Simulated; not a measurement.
# Counting the atoms in a cell of Au₂S

Au₂S, cubic, space group Fm3̄m (No. 225), a = 6.217 Å. Cell and atoms were relaxed with PBE.

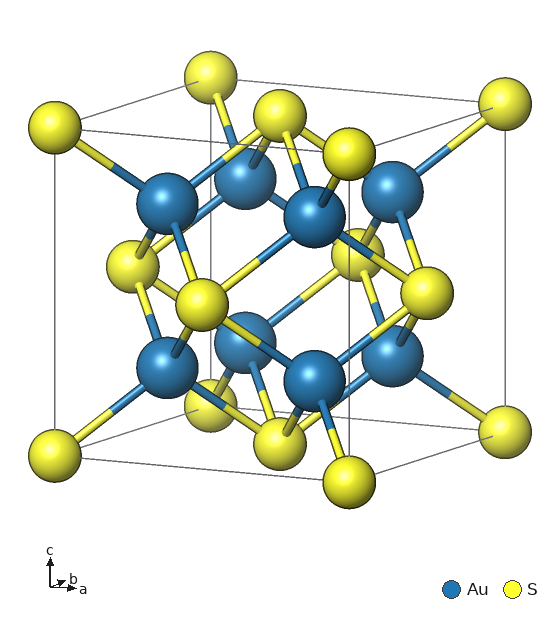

The picture shows more atoms than one cell owns: a corner is shared by eight cells, an edge by four and a face by two. That gives:

| element | place | drawn | share of each | atoms |
| --- | --- | --- | --- | --- |
| Au | inside | 8 | 1 | 8 |
| S | at a corner | 8 | 1/8 | 1 |
| S | on a face | 6 | 1/2 | 3 |

So the cell holds 8 Au and 4 S, which is four formula units of Au₂S.

Its volume is 240.35 Å³ and the atoms in it weigh 1703.97 u, so the density is 1703.97 × 1.6605 / 240.35 = 11.77 g/cm³.

This arrangement was built for the calculation; it isn't taken from a measured crystal.

Cost of the run (cell relaxation, PBE, Au2S, 3 atoms, k-mesh 10×10×10, cutoff 420 eV): 4.8 s of wall time on 4 threads of Arm Neoverse V1, shared host.
